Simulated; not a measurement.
# Run report: BeS₄, single-point calculation

The run: single-point calculation of BeS₄ (P1, 10 atoms in the cell). Method and program: DFT PBE, scalar-relativistic, plane waves, PAW, no spin polarisation.

The structure was made by a generator, so it may or may not be a known phase. Figures and captions count atoms from 1; the log counts them from 0 in places.

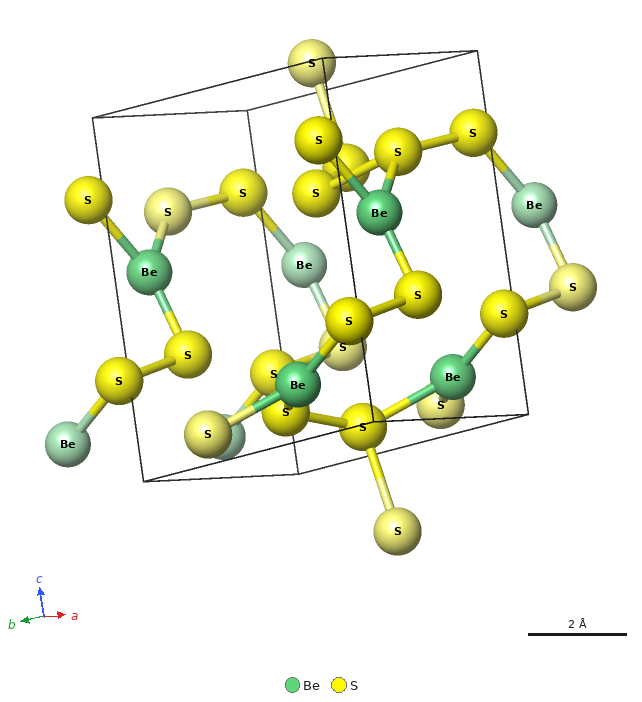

Fig. 1: The structure as given in the input (ball-and-stick view of the cell of the calculation, seen at an oblique angle; neighbours outside the cell are drawn fainter). An atom can appear more than once, as a periodic image.

Input file
```yaml
crystal:
  lattice:
    - [4.8643241866, 0.0, 0.0]
    - [0.4129210642, 6.6965233585, 0.0]
    - [1.8790490382, 1.3790892206, 7.7666762147]
  atoms:
    - { symbol: Be, position: [0.2806848296, 0.0356792212, 0.5755841933] }
    - { symbol: Be, position: [0.0142380521, 0.3044595869, 0.1525547045] }
    - { symbol: S, position: [0.9391016271, 0.025095768, 0.779519162] }
    - { symbol: S, position: [0.710923967, 0.5124337256, 0.0557107802] }
    - { symbol: S, position: [0.5390853568, 0.0903291987, 0.746515464] }
    - { symbol: S, position: [0.2800721054, 0.5457601079, 0.1100853482] }
    - { symbol: S, position: [0.5181098862, 0.4444144976, 0.6905340105] }
    - { symbol: S, position: [0.9850687432, 0.0327297456, 0.2826928905] }
    - { symbol: S, position: [0.8410493674, 0.5143068313, 0.766091749] }
    - { symbol: S, position: [0.3916660652, 0.994791317, 0.3407116978] }
basis:
  ecutwfc: 420
kpoints:
  mp_grid: { grid: [4, 4, 2] }
hamiltonian:
  xc: pbe
scf:
  occupations: { method: gaussian, width: 0.1 }
  lower_state_search: "off"
output:
  forces: true
  stress: true
  eigenvalues: true
```

Hardware: 1 thread of Intel Xeon (Sapphire Rapids), 32 GiB of memory available, shared host.

Command:
```bash
dft run input.yaml --threads 1 --pin off --max-ram 2560MiB --backend cpu --events-out ev --progress --plain --runs-dir out
```

Output
```
Engine: dft, x86_64-unknown-linux-gnu
Pseudopotentials: kind: paw
Pseudopotential: Be, paw, valence charge 2, recommended cutoff 420 eV (normal), Be.paw
Pseudopotential: S, paw, valence charge 6, recommended cutoff 420 eV (normal), S.paw
Functional definition: PBE
  parameter kappa = 0.804
  parameter beta = 0.06672455060314922
  exchange = pbe_x(kappa = kappa, mu = beta*pi^2/3)
  correlation = pbe_c(beta = beta)
Crystal: 10 atoms, lattice volume = 252.992 Å³
Basis set: ecut = 420 eV, 4933 PW (Γ), exchange–correlation on 72×90×120 points (8 copies of the dense FFT grid, shifted against one another)
Bands: 36, of which v1, the nominal top of the filled ones, is band 26 counted from 1 (25 counted from 0)
Symmetry: 1 space group operations
Space group: P1 (ITA 1), of the structure as read, at distance tolerance 6.3e-5 Å
k-points: 20 of 32 (time reversal used)
Non-local potential: Be, projectors of the file, l = 0: 2, l = 1: 2, l = 2: 1
Non-local potential: S, projectors of the file, l = 0: 2, l = 1: 2, l = 2: 2
PAW form: soft (Blöchl's): semilocal exchange-correlation on the pseudo side does not see the compensation charge
PAW one-centre angular grid: Be, 110 points (default); XC on 64 Gauss nodes
PAW one-centre angular grid: S, 110 points (default); XC on 64 Gauss nodes
Initial density: superposition of atomic densities (neutral atoms: chi_scale 0, normalization atom), corrected by the library's trained network
Initial wavefunctions: pseudopotential atomic-orbital guess
Functional: x = pbe(κ = 0.804, μ = 0.2195149727645171), c = pbe(β = 0.06672455060314922)
SCF iter   1: F=—  HF=-7402.493137 eV  |F-HF|=—  |Δ(HF+E_count)|=         —  Δρ=5.37e-3  dr2=1.70e-1  ethr=1.77e-3  ⟨swp⟩=8.5  Hψ=3893  notcnv=0
preconditioner: auto → Resta (q_TF=auto, 2.096 Å⁻¹)  ε∞=4.0  [insulator: Δε(μ)=0.994 eV  Ē_g=9.655 eV  σ=0.100 eV  W_gap=1.00  n_scr=40 (ndim 8)  ℏωp=16.8 eV  f_vac=0.089  D(μ)=0.00/eV (n_scr^D=0)  ε∞_Penn≈4.0]
SCF iter   2: F=—  HF=-7402.456226 eV  |F-HF|=—  |Δ(HF+E_count)|=   3.69e-2  Δρ=2.38e-3  dr2=2.19e-2  ethr=3.27e-4  ⟨swp⟩=2.0  Hψ=1187  notcnv=0
SCF iter   3: F=—  HF=-7402.451827 eV  |F-HF|=—  |Δ(HF+E_count)|=   4.40e-3  Δρ=9.19e-4  dr2=3.96e-3  ethr=4.22e-5  ⟨swp⟩=2.8  Hψ=1111  notcnv=0
automatic band count: iteration 3 solves 35 bands in place of 36: the levels show a gap, and the empty bands left out lie too high to hold charge; the band table lists the bands solved (type scf.n_extra_bands for more)
SCF iter   4: F=—  HF=-7402.451445 eV  |F-HF|=—  |Δ(HF+E_count)|=   3.83e-4  Δρ=2.69e-4  dr2=3.32e-4  ethr=7.61e-6  ⟨swp⟩=3.0  Hψ=1095  notcnv=0
SCF iter   5: F=—  HF=-7402.451527 eV  |F-HF|=—  |Δ(HF+E_count)|=   8.24e-5  Δρ=1.09e-4  dr2=5.45e-5  ethr=6.39e-7  ⟨swp⟩=2.8  Hψ=1107  notcnv=0
SCF iter   6: F=—  HF=-7402.451708 eV  |F-HF|=—  |Δ(HF+E_count)|=   1.81e-4  Δρ=2.97e-5  dr2=3.95e-6  ethr=1.05e-7  ⟨swp⟩=2.5  Hψ=1032  notcnv=0  defer=27
SCF iter   7: F=—  HF=-7402.451713 eV  |F-HF|=—  |Δ(HF+E_count)|=   5.02e-6  Δρ=8.83e-6  dr2=3.49e-7  ethr=7.60e-9  ⟨swp⟩=2.0  Hψ=991  notcnv=0  defer=27
SCF iter   8: F=-7402.451713 eV  HF=-7402.451713 eV  |F-HF|=2.21e-9  |Δ(HF+E_count)|=   3.80e-7  Δρ=3.42e-6  dr2=6.09e-8  ethr=1.92e-10  ⟨swp⟩=10.4  Hψ=3327  notcnv=0
SCF 1 converged in 8 iterations: F = -7402.451713 eV  dr2 = 6.09e-8
  greatest PAW one-centre occupation: 0.877 electrons in one spin orbital (limit 2), on the S atom at site 8 (counted from 0), in its partial waves of l = 0
SCF converged after 8 iterations
Free energy (F): -7402.451713 eV
Harris-Foulkes:  -7402.451713 eV  (|F-HF|=2.21e-9)
Internal energy: -7402.451713 eV  (E = F + TS)
E sigma→0 (E₀):  -7402.451713 eV
Entropy (-TS):   -0.000000 eV (-0.000 meV/atom)
Fermi energy:    2.944871 eV
--- Per-component energies (eV) ---
  E_band       = -193.614986
  E_kinetic    = 885.018800
  E_local      = -1680.732332  (includes V_loc(G=0)·N_el)
  E_nonlocal   = 240.587779
  E_hartree    = 567.814986
  E_xc         = -809.307582
  E_vxc        = -731.265495  (∫ρ·V_xc dr)
  E_paw        = -4921.457872  (= ΣΔE_a)
  E_vpaw       = -42.852890  (= ΣTr[D̂ρ^β])
  E_aug_tail   = 0.000012  (compensation charges beyond the density's cutoff)
  E_ewald      = -1684.375504
  E_smearing   = -0.000000  (= −TS)
  E_closure    = -0.000000  (closes the sum)
  Σ components = -7402.451713   (vs F -7402.451713, Δ=0.00e0)
--- Forces (eV/Å), atoms counted from 1 ---
  atom   1  Be     0.04000959     0.01572122    -0.03160807
  atom   2  Be     0.16703991     0.06311942     0.05386995
  atom   3  S     -0.00104873     0.07932431    -0.03757769
  atom   4  S     -0.19466817     0.04151007     0.04175554
  atom   5  S     -0.09245569     0.01853127     0.06697615
  atom   6  S      0.00622004    -0.06421594    -0.05939088
  atom   7  S      0.14517678    -0.08374377     0.13699462
  atom   8  S     -0.00524410    -0.08252094    -0.00541501
  atom   9  S      0.01633006    -0.01282414    -0.13295831
  atom  10  S     -0.08131586     0.02515552    -0.03270134
  max |Σ_I F_I| component: 5.70e-5 eV/Å
--- Stress (GPa, compression-positive) ---
        0.089274       0.212537      -0.249221
        0.212527       0.820280       0.122616
       -0.249221       0.122619       0.020750
  P = ⅓ Tr σ = 0.3101 GPa (3.101 kbar)
--- Band table (eV; the first three rows and the last of 20) ---
  k-point 0: bands = ["-14.2562", "-12.9473", "-12.4287", "-11.3483", "-9.3294", "-8.0919", "-7.1853", "-6.9893", "-4.7478", "-4.3884", "-3.5089", "-3.1216", "-2.7142", "-2.3807", "-1.7848", "-1.5975", "-0.4908", "-0.4060", "0.1637", "0.3322", "0.6046", "0.7573", "1.5053", "1.6313", "1.7986", "2.5826", "4.2189", "4.4177", "4.9018", "5.4697", "6.2907", "6.4187", "6.8689", "7.2616", "7.5753"]
  k-point 1: bands = ["-14.2535", "-12.9550", "-12.4232", "-11.3540", "-9.3252", "-8.0884", "-7.1799", "-6.9951", "-4.7377", "-4.4052", "-3.4706", "-3.1391", "-2.6576", "-2.4067", "-1.6752", "-1.5508", "-0.6961", "-0.4470", "-0.0272", "0.3887", "0.5757", "0.7847", "1.4678", "1.6064", "1.8138", "2.5580", "4.2943", "4.4849", "4.9096", "5.4951", "6.4577", "6.9592", "7.1332", "7.4587", "7.5772"]
  k-point 2: bands = ["-14.2375", "-12.9817", "-12.4304", "-11.3506", "-9.2852", "-8.1089", "-7.1896", "-7.0121", "-4.7191", "-4.3985", "-3.5156", "-2.9679", "-2.7135", "-2.3913", "-1.9224", "-1.4257", "-0.6031", "-0.4547", "0.0899", "0.2415", "0.5805", "0.8789", "1.5119", "1.6159", "1.7862", "2.5756", "4.1974", "4.3612", "4.8174", "5.5873", "6.3938", "6.5857", "6.8668", "7.3173", "7.5475"]
  k-point 19: bands = ["-14.0646", "-12.6973", "-12.1269", "-11.0094", "-10.0695", "-9.4746", "-8.3225", "-8.0714", "-3.7648", "-3.1763", "-2.3763", "-2.1181", "-1.8168", "-1.3114", "-1.1071", "-0.8769", "-0.5376", "-0.3594", "0.1992", "0.4105", "0.6845", "0.9156", "1.0249", "1.3607", "1.8277", "2.4609", "3.3188", "3.5864", "3.7712", "3.9337", "4.8555", "5.8623", "6.7934", "7.0834", "7.6746"]
```

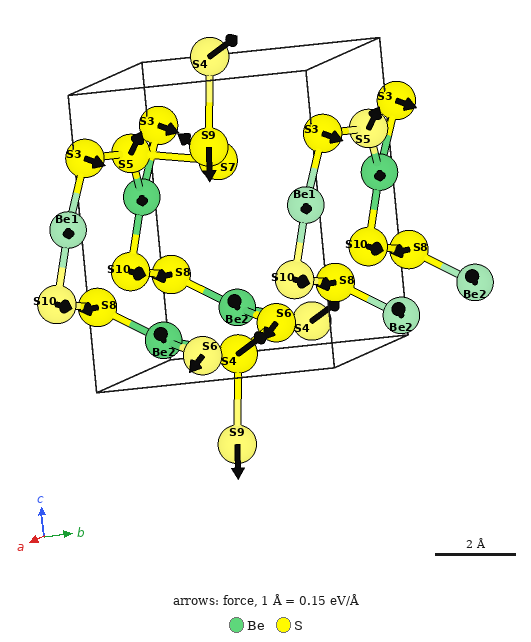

Fig. 2: Forces on the atoms as black arrows (ball-and-stick view of the cell of the calculation, seen slightly off an axis; neighbours outside the cell are drawn fainter; atoms are numbered from 1 in the order of the input). The largest act on S7 (0.22 eV/Å); S4 (0.20 eV/Å); Be2 (0.19 eV/Å); S9 (0.13 eV/Å), among others. The geometry is not a stationary point of this energy.

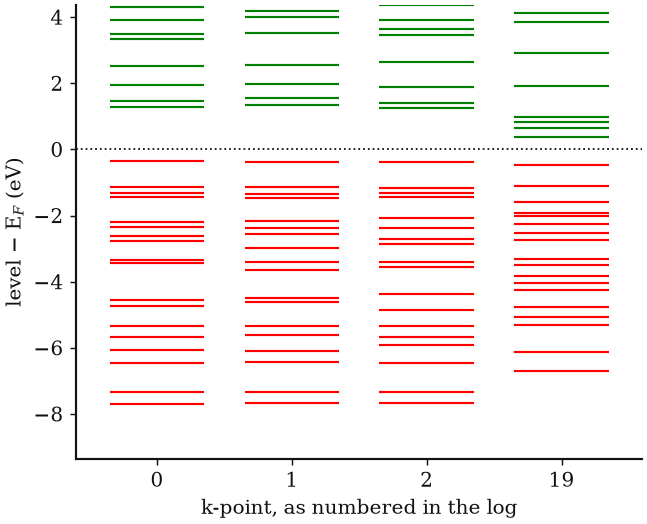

Fig. 3: Kohn–Sham levels near the Fermi level (dotted) at the few k-points that the log prints; levels within 0.02 eV of each other stand side by side. Among these points the highest filled and lowest empty levels are 0.74 eV apart; the gap on the full mesh, 0.71 eV, has an edge at a point that isn't printed.

Results in brief

```json
{"quantity": "outcome", "value": "converged"}
{"quantity": "space group (tolerance 0.01 Å)", "value": "P1 (1)"}
{"quantity": "electrons treated", "value": "52"}
{"quantity": "free energy", "value": "−7402.4517 eV"}
{"quantity": "Fermi energy", "value": "2.945 eV"}
{"quantity": "gap on the k-point mesh", "value": "0.71 eV"}
{"quantity": "pressure", "value": "0.31 GPa"}
{"quantity": "largest force (length of the vector)", "value": "0.216 eV/Å"}
{"quantity": "wall time", "value": "15 s"}
{"quantity": "peak memory", "value": "0.5 GiB"}
```
